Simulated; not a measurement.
# B4C3: from a guess to a relaxed structure, part 2 of 3

Aim: relax a trial structure of B4C3 and see where it ends.

DFT PBE, scalar-relativistic, plane waves, PAW.

### 4 A loose first relaxation

input.yaml

```yaml
crystal:
  lattice:
    - [4.42450855, 0.0, 0.0]
    - [0.0, 4.42450855, 0.0]
    - [0.0, 0.0, 4.42450855]
  atoms:
    - { symbol: B, position: [0.25, 0.25, 0.25] }
    - { symbol: B, position: [0.25, 0.75, 0.75] }
    - { symbol: B, position: [0.75, 0.75, 0.25] }
    - { symbol: B, position: [0.75, 0.25, 0.75] }
    - { symbol: B, position: [0.75, 0.75, 0.75] }
    - { symbol: B, position: [0.75, 0.25, 0.25] }
    - { symbol: B, position: [0.25, 0.25, 0.75] }
    - { symbol: B, position: [0.25, 0.75, 0.25] }
    - { symbol: C, position: [0.25, 0.0, 0.5] }
    - { symbol: C, position: [0.5, 0.75, 0.0] }
    - { symbol: C, position: [0.75, 0.0, 0.5] }
    - { symbol: C, position: [0.5, 0.25, 0.0] }
    - { symbol: C, position: [0.0, 0.5, 0.75] }
    - { symbol: C, position: [0.0, 0.5, 0.25] }
basis:
  ecutwfc: 420
kpoints:
  mp_grid: { grid: [4, 4, 4] }
hamiltonian:
  xc: pbe
scf:
  occupations: { method: gaussian, width: 0.1 }
  lower_state_search: "off"
output:
  forces: true
  stress: true
  eigenvalues: true
relax:
  adjacent_minimum: "off"
  f_tol: 0.04
  max_steps: 70
  cell: { stress_tol: 0.4 }
```

Run with:

```
> dft run input.yaml --threads 1 --pin off --max-ram 2560MiB --backend cpu --events-out ev --progress --plain --runs-dir out
```

Standard output:

```text
Warning: RAYON_NUM_THREADS=1 ignored (pool sized by the plan → 1); use --threads N
Engine: dft, aarch64-unknown-linux-gnu
Pseudopotentials: kind: paw
Pseudopotential: B, paw, valence charge 3, recommended cutoff 420 eV (normal), B.paw
Pseudopotential: C, paw, valence charge 4, recommended cutoff 420 eV (normal), C.paw
Functional definition: PBE
  parameter kappa = 0.804
  parameter beta = 0.06672455060314922
  exchange = pbe_x(kappa = kappa, mu = beta*pi^2/3)
  correlation = pbe_c(beta = beta)
Crystal: 14 atoms, lattice volume = 86.615 Å³
Basis set: ecut = 420 eV, 1743 PW (Γ), exchange–correlation on 60×60×60 points (8 copies of the dense FFT grid, shifted against one another)
Bands: 38, of which v1, the nominal top of the filled ones, is band 24 counted from 1 (23 counted from 0)
Symmetry: 48 space group operations
Space group: Pm-3n (ITA 223), of the structure as read, at distance tolerance 4.4e-5 Å
k-points: 10 of 64
Non-local potential: B, projectors of the file, l = 0: 2, l = 1: 2, l = 2: 1
Non-local potential: C, projectors of the file, l = 0: 2, l = 1: 2, l = 2: 1
PAW form: soft (Blöchl's): semilocal exchange-correlation on the pseudo side does not see the compensation charge
PAW one-centre angular grid: B, 110 points (default); XC on 64 Gauss nodes
PAW one-centre angular grid: C, 110 points (default); XC on 64 Gauss nodes
Initial density: superposition of atomic densities (neutral atoms: chi_scale 0, normalization atom), corrected by the library's trained network
Initial wavefunctions: pseudopotential atomic-orbital guess
Functional: x = pbe(κ = 0.804, μ = 0.2195149727645171), c = pbe(β = 0.06672455060314922)
SCF iter   1: F=—  HF=-2737.943659 eV  |F-HF|=—  |Δ(HF+E_count)|=         —  Δρ=1.63e-2  dr2=1.97e-1  ethr=1.77e-3  ⟨swp⟩=5.8  Hψ=1707  notcnv=0  defer=6
preconditioner: auto → Kerker (q_TF=auto, 2.473 Å⁻¹)  [metal: Δε(μ)=0.012 eV  Ē_g=13.204 eV  σ=0.100 eV  W_gap=0.07  n_scr=26 (ndim 8)  ℏωp=27.6 eV  f_vac=0.000  D(μ)=4.75/eV (n_scr^D=32)]
SCF iter   2: F=—  HF=-2737.900726 eV  |F-HF|=—  |Δ(HF+E_count)|=   4.29e-2  Δρ=9.61e-3  dr2=7.94e-2  ethr=4.11e-4  ⟨swp⟩=1.0  Hψ=460  notcnv=0  defer=13
preconditioner: auto → Resta (q_TF=auto, 2.473 Å⁻¹)  ε∞=5.4  [insulator: Δε(μ)=0.183 eV  Ē_g=13.186 eV  σ=0.100 eV  W_gap=0.51  n_scr=26 (ndim 8)  ℏωp=27.6 eV  f_vac=0.000  D(μ)=4.96/eV (n_scr^D=56)  ε∞_Penn≈5.4]
SCF iter   3: F=—  HF=-2737.872522 eV  |F-HF|=—  |Δ(HF+E_count)|=   2.82e-2  Δρ=1.22e-3  dr2=1.80e-3  ethr=1.65e-4  ⟨swp⟩=2.7  Hψ=525  notcnv=0  defer=13
SCF iter   4: F=—  HF=-2737.872186 eV  |F-HF|=—  |Δ(HF+E_count)|=   3.35e-4  Δρ=3.46e-4  dr2=7.88e-5  ethr=3.74e-6  ⟨swp⟩=2.5  Hψ=525  notcnv=0  defer=13
SCF iter   5: F=—  HF=-2737.872203 eV  |F-HF|=—  |Δ(HF+E_count)|=   1.69e-5  Δρ=3.77e-5  dr2=7.33e-7  ethr=1.64e-7  ⟨swp⟩=1.9  Hψ=508  notcnv=0  defer=13
SCF iter   6: F=-2737.872204 eV  HF=-2737.872204 eV  |F-HF|=4.79e-9  |Δ(HF+E_count)|=   5.24e-7  Δρ=3.77e-6  dr2=5.14e-9  ethr=2.08e-10  ⟨swp⟩=9.2  Hψ=1893  notcnv=0
SCF 1 converged in 6 iterations: F = -2737.872204 eV  dr2 = 5.14e-9
relax step   1: F+E_penalty+E_count = -2737.87220382 eV  Δ(F+E_penalty+E_count) = +0.000e0 eV  max|allowed force component| = 2.561e-17 eV/Å  Δτ_max = 0.0000 Å  P = +25.114 GPa  Ω = 86.615 Å³  (6 SCF iters, dr2 threshold 1.00e-7 eV, accepted)
Crystal: 14 atoms, lattice volume = 90.285 Å³
Basis set: ecut = 420 eV, 1791 PW (Γ), exchange–correlation on 60×60×60 points (8 copies of the dense FFT grid, shifted against one another)
Initial density: handed on by an earlier stage of this run
Initial wavefunctions: those handed on with the density
iter 1 solved again at ethr=1.83e-4 eV; its pass at ethr=3.10e-3 eV (dr2=8.80e-2 eV) is discarded
SCF iter   1: F=—  HF=-2738.288464 eV  |F-HF|=—  |Δ(HF+E_count)|=         —  Δρ=9.51e-3  dr2=8.87e-2  ethr=1.83e-4  ⟨swp⟩=1.7  Hψ=1619  notcnv=0
preconditioner: auto → Resta (q_TF=auto, 2.456 Å⁻¹)  ε∞=5.5  [insulator: Δε(μ)=0.152 eV  Ē_g=12.773 eV  σ=0.100 eV  W_gap=0.57  n_scr=26 (ndim 8)  ℏωp=27.1 eV  f_vac=0.000  D(μ)=5.62/eV (n_scr^D=56)  ε∞_Penn≈5.5]
SCF iter   2: F=—  HF=-2738.266026 eV  |F-HF|=—  |Δ(HF+E_count)|=   2.24e-2  Δρ=4.74e-3  dr2=2.21e-2  ethr=1.83e-4  ⟨swp⟩=1.8  Hψ=536  notcnv=0
SCF iter   3: F=—  HF=-2738.258204 eV  |F-HF|=—  |Δ(HF+E_count)|=   7.82e-3  Δρ=6.19e-4  dr2=3.60e-4  ethr=4.61e-5  ⟨swp⟩=2.8  Hψ=622  notcnv=0
SCF iter   4: F=—  HF=-2738.258178 eV  |F-HF|=—  |Δ(HF+E_count)|=   2.63e-5  Δρ=1.08e-4  dr2=7.81e-6  ethr=7.50e-7  ⟨swp⟩=2.6  Hψ=620  notcnv=0
iter 5 did not close the SCF: its close was put off for the readings that it lacked (scf_convergence_deferred on its scf_iter line)
SCF iter   5: F=-2738.258179 eV  HF=-2738.258179 eV  |F-HF|=1.40e-8  |Δ(HF+E_count)|=   1.31e-6  Δρ=1.38e-5  dr2=1.48e-7  ethr=1.63e-8  ⟨swp⟩=2.1  Hψ=621  notcnv=0
SCF iter   6: F=-2738.258179 eV  HF=-2738.258179 eV  |F-HF|=7.94e-10  |Δ(HF+E_count)|=   3.94e-8  Δρ=2.70e-6  dr2=4.68e-9  ethr=3.08e-10  ⟨swp⟩=3.0  Hψ=1447  notcnv=0
SCF 2 converged in 6 iterations: F = -2738.258179 eV  dr2 = 4.68e-9
relax step   2: F+E_penalty+E_count = -2738.25817910 eV  Δ(F+E_penalty+E_count) = -3.860e-1 eV  max|allowed force component| = 6.588e-17 eV/Å  Δτ_max = 0.0000 Å  P = +10.180 GPa  Ω = 90.285 Å³  energy of the carried Pulay correction = -1.305e-2 eV  (6 SCF iters, dr2 threshold 1.40e-6 eV, accepted)
Crystal: 14 atoms, lattice volume = 92.968 Å³
Basis set: ecut = 420 eV, 1839 PW (Γ), exchange–correlation on 60×60×60 points (8 copies of the dense FFT grid, shifted against one another)
iter 1 solved again at ethr=8.66e-5 eV; its pass at ethr=3.10e-3 eV (dr2=4.16e-2 eV) is discarded
SCF iter   1: F=—  HF=-2738.353739 eV  |F-HF|=—  |Δ(HF+E_count)|=         —  Δρ=6.43e-3  dr2=4.22e-2  ethr=8.66e-5  ⟨swp⟩=1.2  Hψ=1635  notcnv=0
preconditioner: auto → Resta (q_TF=auto, 2.444 Å⁻¹)  ε∞=5.6  [insulator: Δε(μ)=0.156 eV  Ē_g=12.507 eV  σ=0.100 eV  W_gap=0.59  n_scr=26 (ndim 8)  ℏωp=26.7 eV  f_vac=0.000  D(μ)=6.00/eV (n_scr^D=80)  ε∞_Penn≈5.6]
SCF iter   2: F=—  HF=-2738.343146 eV  |F-HF|=—  |Δ(HF+E_count)|=   1.06e-2  Δρ=3.20e-3  dr2=1.05e-2  ethr=8.66e-5  ⟨swp⟩=1.8  Hψ=534  notcnv=0
SCF iter   3: F=—  HF=-2738.339465 eV  |F-HF|=—  |Δ(HF+E_count)|=   3.68e-3  Δρ=4.23e-4  dr2=1.76e-4  ethr=2.18e-5  ⟨swp⟩=2.8  Hψ=622  notcnv=0
SCF iter   4: F=—  HF=-2738.339485 eV  |F-HF|=—  |Δ(HF+E_count)|=   2.04e-5  Δρ=7.39e-5  dr2=3.87e-6  ethr=3.66e-7  ⟨swp⟩=2.6  Hψ=620  notcnv=0
iter 5 did not close the SCF: its close was put off for the readings that it lacked (scf_convergence_deferred on its scf_iter line)
SCF iter   5: F=-2738.339486 eV  HF=-2738.339486 eV  |F-HF|=9.69e-9  |Δ(HF+E_count)|=   7.20e-7  Δρ=9.46e-6  dr2=7.26e-8  ethr=8.06e-9  ⟨swp⟩=2.1  Hψ=622  notcnv=0
SCF iter   6: F=-2738.339486 eV  HF=-2738.339486 eV  |F-HF|=5.14e-10  |Δ(HF+E_count)|=   2.08e-8  Δρ=1.93e-6  dr2=2.47e-9  ethr=1.51e-10  ⟨swp⟩=1.8  Hψ=1225  notcnv=0
SCF 3 converged in 6 iterations: F = -2738.339486 eV  dr2 = 2.47e-9
relax step   3: F+E_penalty+E_count = -2738.33948590 eV  Δ(F+E_penalty+E_count) = -8.131e-2 eV  max|allowed force component| = 5.402e-17 eV/Å  Δτ_max = 0.0000 Å  P = +0.830 GPa  Ω = 92.968 Å³  energy of the carried Pulay correction = -2.225e-2 eV  (6 SCF iters, dr2 threshold 1.40e-6 eV, accepted)
[... 12 lines left out ...]
relax step   4: F+E_penalty+E_count = -2738.33931695 eV  Δ(F+E_penalty+E_count) = +1.689e-4 eV  max|allowed force component| = 1.321e-16 eV/Å  Δτ_max = 0.0000 Å  P = +0.033 GPa  Ω = 93.214 Å³  energy of the carried Pulay correction = -2.309e-2 eV  (6 SCF iters, dr2 threshold 1.40e-6 eV, accepted)
[... 13 lines left out ...]
relax step   5: F+E_penalty+E_count = -2738.37301255 eV  Δ(F+E_penalty+E_count) = -3.370e-2 eV  max|allowed force component| = 1.449e-16 eV/Å  Δτ_max = 0.0000 Å  P = +0.534 GPa  Ω = 93.214 Å³  stress off target by 5.34e-1 GPa  SCF on the basis re-selected at this cell (its energy is not comparable with the rows above)  (6 SCF iters)
[... 14 lines left out ...]
relax step   6: F+E_penalty+E_count = -2738.37270948 eV  Δ(F+E_penalty+E_count) = +3.031e-4 eV  max|allowed force component| = 6.138e-17 eV/Å  Δτ_max = 0.0000 Å  P = +0.014 GPa  Ω = 93.380 Å³  energy of the carried Pulay correction = -5.856e-4 eV  (6 SCF iters, dr2 threshold 7.14e-7 eV, accepted)
iter 1 solved again at ethr=3.26e-8 eV; its pass at ethr=3.10e-3 eV (dr2=1.56e-5 eV) is discarded
SCF iter   1: F=—  HF=-2738.372626 eV  |F-HF|=—  |Δ(HF+E_count)|=         —  Δρ=7.16e-7  dr2=1.25e-10  ethr=3.26e-8  ⟨swp⟩=3.6  Hψ=2735  notcnv=0
eigensolver tolerance schedule: the retry pair's looser diagonalisation over-reported the residual by 125292.54 of it (diagonalisation noise at an unbounded share of the residual, at the tolerance the schedule requests for it); recorded, not acted on — ethr = c·dr2/N_el stays at c = 1.0e-1
preconditioner: auto → Resta (q_TF=auto, 2.442 Å⁻¹)  ε∞=5.5  [insulator: Δε(μ)=0.137 eV  Ē_g=12.483 eV  σ=0.100 eV  W_gap=0.56  n_scr=26 (ndim 8)  ℏωp=26.6 eV  f_vac=0.000  D(μ)=6.18/eV (n_scr^D=80)  ε∞_Penn≈5.5]
SCF iter   2: F=—  HF=-2738.372709 eV  |F-HF|=—  |Δ(HF+E_count)|=   8.38e-5  Δρ=3.38e-7  dr2=3.25e-11  ethr=1.00e-12  ⟨swp⟩=3.3  Hψ=809  notcnv=0
iter 3 did not close the SCF: its close was put off for the readings that it lacked (scf_convergence_deferred on its scf_iter line)
SCF iter   3: F=-2738.372709 eV  HF=-2738.372709 eV  |F-HF|=1.27e-11  |Δ(HF+E_count)|=  1.82e-11  Δρ=2.33e-7  dr2=1.56e-11  ethr=1.00e-12  ⟨swp⟩=1.0  Hψ=380  notcnv=0
iter 4 did not close the SCF: its close was put off for the readings that it lacked (scf_convergence_deferred on its scf_iter line)
SCF iter   4: F=-2738.372709 eV  HF=-2738.372709 eV  |F-HF|=2.73e-12  |Δ(HF+E_count)|=  1.36e-11  Δρ=5.27e-8  dr2=7.57e-13  ethr=1.00e-12  ⟨swp⟩=1.0  Hψ=380  notcnv=0
iter 5 did not close the SCF: its close was put off for the readings that it lacked (scf_convergence_deferred on its scf_iter line)
SCF iter   5: F=-2738.372709 eV  HF=-2738.372709 eV  |F-HF|=4.55e-13  |Δ(HF+E_count)|=  1.82e-12  Δρ=4.53e-8  dr2=5.37e-13  ethr=1.00e-12  ⟨swp⟩=1.0  Hψ=380  notcnv=0
iter 6 did not close the SCF: its close was put off for the readings that it lacked (scf_convergence_deferred on its scf_iter line)
SCF iter   6: F=-2738.372709 eV  HF=-2738.372709 eV  |F-HF|=0.00e0  |Δ(HF+E_count)|=    0.00e0  Δρ=2.58e-8  dr2=1.74e-13  ethr=1.00e-12  ⟨swp⟩=1.0  Hψ=380  notcnv=0
SCF iter   7: F=-2738.372709 eV  HF=-2738.372709 eV  |F-HF|=9.09e-13  |Δ(HF+E_count)|=    0.00e0  Δρ=1.49e-8  dr2=5.43e-14  ethr=1.00e-12  ⟨swp⟩=1.0  Hψ=800  notcnv=0
SCF 7 converged in 7 iterations: F = -2738.372709 eV  dr2 = 5.43e-14
relax step   7: F+E_penalty+E_count = -2738.37270948 eV  Δ(F+E_penalty+E_count) = -4.547e-13 eV  max|allowed force component| = 6.414e-17 eV/Å  Δτ_max = 0.0000 Å  P = +0.017 GPa  Ω = 93.380 Å³  stress off target by 1.66e-2 GPa  SCF on the basis re-selected at this cell (its energy is not comparable with the rows above)  (7 SCF iters)
basis re-selected at this cell: Δ(F+E_penalty+E_count) = -4.547e-13 eV, ΔP = +0.003 GPa vs the last step (what re-selecting the basis moved, of the pressure what is left beyond the Pulay correction that the steps carried, after the strain that the cell walked since its last selection, with what the two solves' SCF thresholds leave and, on support functions, any second-order correction that the steps lacked; it is no measure of the basis error at this ecutwfc). This SCF's stress stands 1.66e-2 GPa from its target on what of the cell is left free (relax.cell.stress_tol is 4.00e-1 GPa) and its largest allowed force component is 6.41e-17 eV/Å (relax.f_tol is 4.00e-2 eV/Å): within both
SCF converged after 7 iterations
Free energy (F): -2738.372709 eV
Harris-Foulkes:  -2738.372709 eV  (|F-HF|=9.09e-13)
Internal energy: -2738.341825 eV  (E = F + TS)
E sigma→0 (E₀):  -2738.357267 eV
Entropy (-TS):   -0.030884 eV (-2.206 meV/atom)
Fermi energy:    11.860824 eV
--- Per-component energies (eV) ---
  E_band       = 153.641741
  E_kinetic    = 930.411034
  E_local      = -631.605245  (includes V_loc(G=0)·N_el)
  E_nonlocal   = 253.291093
  E_hartree    = 161.735732
  E_xc         = -544.441617
  E_vxc        = -661.914842  (∫ρ·V_xc dr)
  E_paw        = -1222.830360  (= ΣΔE_a)
  E_vpaw       = -60.011802  (= ΣTr[D̂ρ^β])
  E_aug_tail   = 0.000034  (compensation charges beyond the density's cutoff)
  E_ewald      = -1684.902498
  E_smearing   = -0.030884  (= −TS)
  E_closure    = -0.000000  (closes the sum)
  Σ components = -2738.372709   (vs F -2738.372709, Δ=0.00e0)
--- Forces (eV/Å), atoms counted from 1 ---
  atom   1  B      0.00000000    -0.00000000    -0.00000000
  atom   2  B     -0.00000000    -0.00000000     0.00000000
  atom   3  B     -0.00000000     0.00000000     0.00000000
  atom   4  B      0.00000000     0.00000000     0.00000000
  atom   5  B     -0.00000000     0.00000000    -0.00000000
  atom   6  B      0.00000000     0.00000000    -0.00000000
  atom   7  B      0.00000000    -0.00000000    -0.00000000
  atom   8  B     -0.00000000    -0.00000000     0.00000000
  atom   9  C     -0.00000000     0.00000000    -0.00000000
  atom  10  C      0.00000000    -0.00000000     0.00000000
  atom  11  C      0.00000000    -0.00000000     0.00000000
  atom  12  C     -0.00000000     0.00000000    -0.00000000
  atom  13  C     -0.00000000    -0.00000000    -0.00000000
  atom  14  C      0.00000000     0.00000000     0.00000000
  max |Σ_I F_I| component: 1.16e-17 eV/Å
--- Stress (GPa, compression-positive) ---
        0.016589       0.000000       0.000000
        0.000000       0.016589       0.000000
        0.000000       0.000000       0.016589
  P = ⅓ Tr σ = 0.0166 GPa (0.166 kbar)
--- Band table (eV; the first three rows and the last of 10) ---
  k-point 0: bands = ["-7.4719", "-3.3825", "-3.3825", "-2.0485", "-2.0485", "-2.0485", "1.0653", "1.0653", "1.0653", "2.7576", "3.9682", "3.9682", "3.9682", "4.3480", "4.3480", "4.3480", "5.0895", "5.0895", "5.0895", "5.6278", "5.6278", "12.0944", "12.7308", "12.7308", "12.7308", "12.9004", "14.4894", "16.3792", "16.3792", "16.3792", "16.4083", "16.4083", "16.4083", "17.1668", "17.1668", "17.1668", "18.4566", "18.4566"]
  k-point 1: bands = ["-7.1401", "-4.6693", "-3.0682", "-1.8524", "-1.8524", "-1.4816", "0.6421", "0.6421", "0.6938", "3.0513", "3.2666", "3.2666", "3.8745", "4.1058", "4.6947", "4.6947", "4.8910", "5.9919", "5.9919", "6.6399", "6.9938", "10.7237", "11.2612", "13.0483", "13.0483", "13.8203", "14.4876", "14.4876", "14.8602", "15.0309", "16.5497", "16.7707", "16.7707", "17.7526", "17.7526", "18.4675", "18.5887", "18.8646"]
  k-point 2: bands = ["-6.1682", "-6.1682", "-2.2129", "-2.2129", "-1.5756", "-1.5756", "0.1138", "0.1138", "1.4943", "1.4943", "3.3692", "3.3692", "4.1853", "4.1853", "4.4691", "4.4691", "6.4176", "6.4176", "7.1231", "7.1231", "8.5259", "8.5259", "11.5063", "11.5063", "13.2387", "13.2387", "13.7089", "13.7089", "15.5983", "15.5983", "16.2176", "16.2176", "17.0321", "17.0321", "18.2873", "18.2873", "18.3224", "18.3224"]
  k-point 9: bands = ["-3.9768", "-3.9768", "-3.9768", "-3.9768", "-3.9768", "-3.9768", "-0.7662", "-0.7662", "4.5493", "4.5493", "4.5493", "4.5493", "4.5493", "4.5493", "5.4788", "5.4788", "5.4788", "5.4788", "9.8303", "9.8303", "9.8303", "9.8303", "9.8303", "9.8303", "12.0129", "12.0129", "12.0129", "12.0129", "12.0129", "12.0129", "13.4238", "13.4238", "18.2739", "18.2739", "18.2739", "18.2739", "18.2739", "18.2739"]
--- Relaxed structure (5 steps of the walk, 5 accepted, 2 SCFs on fresh bases) ---
  F+E_penalty+E_count = -2738.37270948 eV   max|allowed force component| = 6.414e-17 eV/Å   (the final SCF, on the basis selected at the relaxed cell)
  cell:  # Å, volume = 93.3799 Å³
    - [4.53681558493746, 8.024708101613482e-36, -3.7716128077583367e-34]
    - [5.216060266048763e-34, 4.53681558493746, 0.0]
    - [-3.7716128077583367e-34, 0.0, 4.53681558493746]
  atoms:
    - { symbol: B, position: [0.25, 0.25, 0.25] }
    - { symbol: B, position: [0.25, 0.75, 0.75] }
    - { symbol: B, position: [0.75, 0.75, 0.25] }
    - { symbol: B, position: [0.75, 0.25, 0.75] }
    - { symbol: B, position: [0.75, 0.75, 0.75] }
    - { symbol: B, position: [0.75, 0.25, 0.25] }
    - { symbol: B, position: [0.25, 0.25, 0.75] }
    - { symbol: B, position: [0.25, 0.75, 0.25] }
    - { symbol: C, position: [0.25, -5.4815686260877804e-36, 0.5] }
    - { symbol: C, position: [0.5, 0.75, -5.181985111811199e-36] }
    - { symbol: C, position: [0.75, -2.666536182613725e-34, 0.5] }
    - { symbol: C, position: [0.5, 0.25, 9.327573201260167e-36] }
    - { symbol: C, position: [-5.528530366163578e-35, 0.5, 0.75] }
    - { symbol: C, position: [-1.1756628722421663e-35, 0.5, 0.25] }
```

It took 17 s on 1 thread of Arm Neoverse V1, shared host; peak memory 0.34 GiB.

Relaxation path:

```csv
step,E - E(step 1) (eV/cell),largest force component (eV/Å),pressure (GPa),volume (Å³)
1,0.0000,0.0000,25.11,86.62
2,-0.3860,0.0000,10.18,90.28
3,-0.4673,0.0000,0.83,92.97
4,-0.4671,0.0000,0.03,93.21
5,-0.5008,0.0000,0.53,93.21
6,-0.5005,0.0000,0.01,93.38
7,-0.5005,0.0000,0.02,93.38
```

Step 1 is the start. Steps 5, 7 each repeat the geometry before them on a plane-wave basis chosen anew, so the energy can jump there without any move.

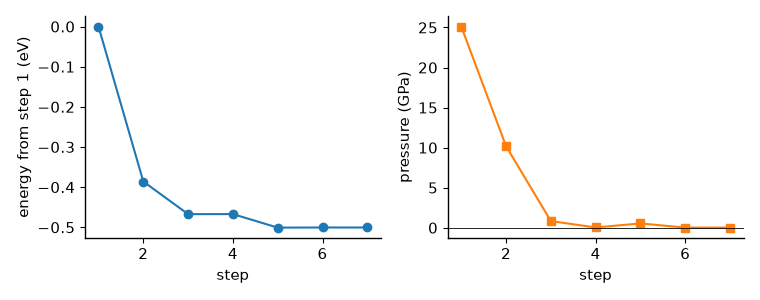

Energy and pressure along the relaxation.

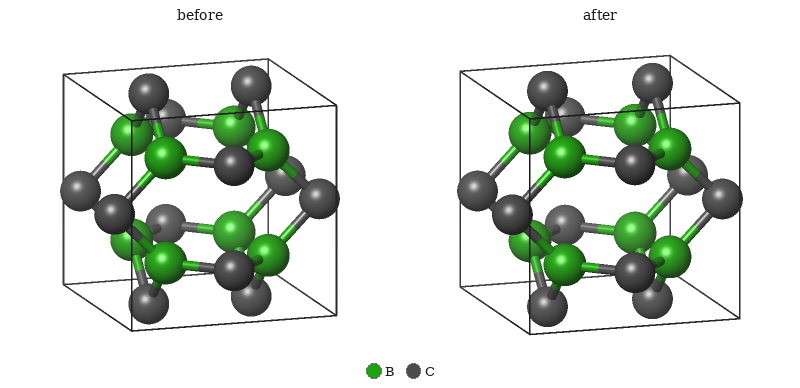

Before and after, at one scale.

|  | before | after | change |
| --- | --- | --- | --- |
| a (Å) | 4.425 | 4.537 | +2.5 % |
| b (Å) | 4.425 | 4.537 | +2.5 % |
| c (Å) | 4.425 | 4.537 | +2.5 % |
| volume (Å³/atom) | 6.19 | 6.67 | +7.8 % |
| shortest distance (Å) | 1.564 | 1.604 | +2.5 % |
| space group (0.01 Å) | Pm-3n | Pm-3n | same |

The run keeps the 48 symmetry operations of the start, so it could not have lowered the symmetry.

[end of part 2 of 3]
